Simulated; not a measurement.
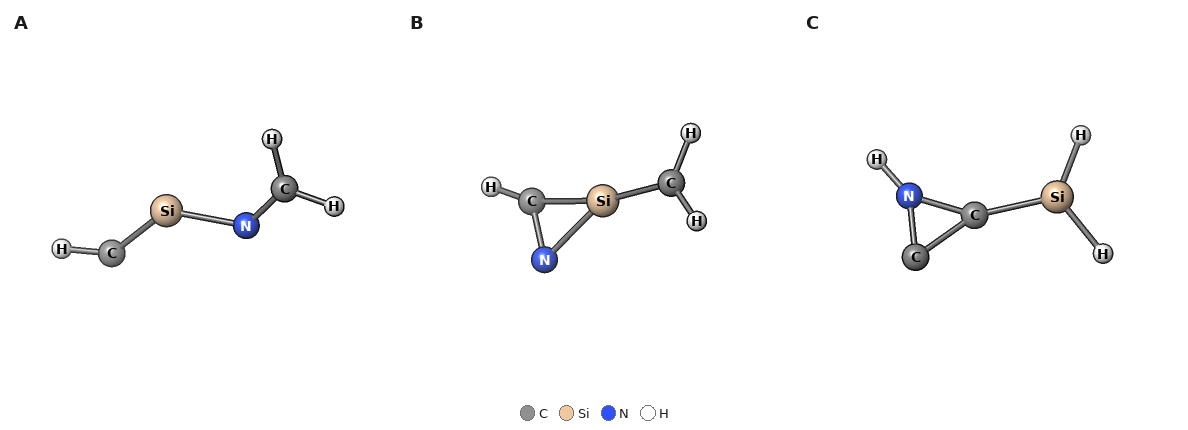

3 stationary structures of one formula. Geometries: PBE0-D4/def2-TZVP. Electronic energies: RHF-CCSD(T) (frozen core)/def2-TZVPP, without zero-point energy. No frequency run is at hand to confirm each as a minimum. Each is one conformer, not always the lowest.

Which structure is the most stable?

Answer. B is lowest (Cs); A lies 77.7 kJ/mol above it (Cs), C lies 202.7 kJ/mol above it (C1).

Cost: 3 timed runs behind this (CCSD(T)/def2-TZVPP; inputs of 7 atoms) took 25 to 88 s of wall time each, on 2 threads of Arm Neoverse V2 or Intel Xeon Platinum 8175M. The hosts were shared, and the program was a development build.
